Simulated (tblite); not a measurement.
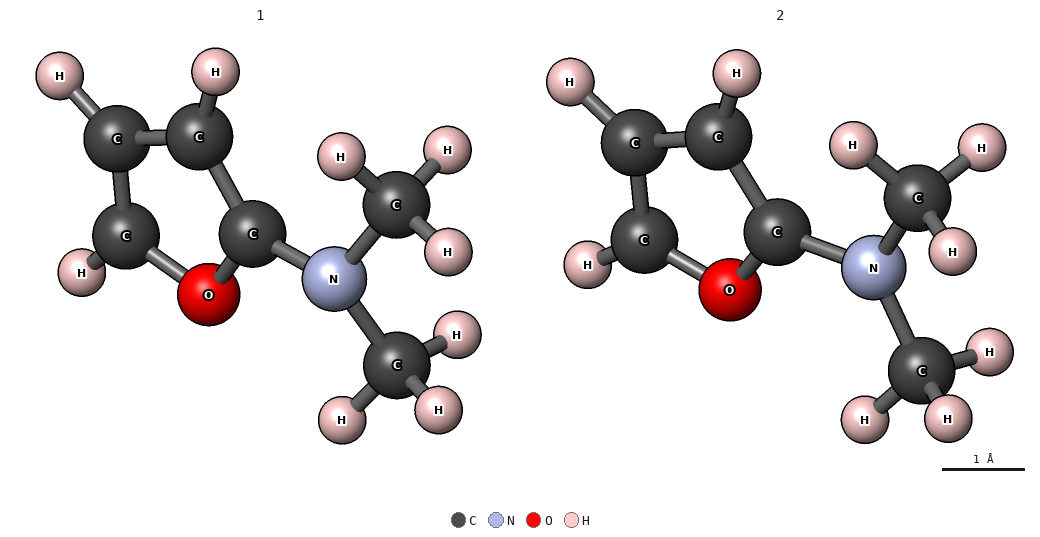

Two geometries of C₆H₉NO, drawn at one scale. One is the start of a relaxation, the other its converged end. Style: ball-and-stick. Shown at a tilt.

The calculation used tblite 0.8.0, GFN2-xTB geometry optimisation, gas phase. 

### Which one is relaxed?

Structure 1 is the relaxed one. The N atom moves most after the best rigid fit: 0.35 Å. Largest moves by element: N 0.35 Å, H 0.26 Å, C 0.15 Å, O 0.11 Å. Among the contacts that change: C–O 1.305 → 1.360 Å, C–N 1.434 → 1.380 Å, C–C 1.404 → 1.354 Å, C–H 1.137 → 1.089 Å. Bond angles that change, for instance: O–C–H 129.7° → 116.8°, C–C–H 123.4° → 132.9°, C–N–C 123.1° → 114.8°. After 73 geometry steps the energy has fallen by 0.639 eV.
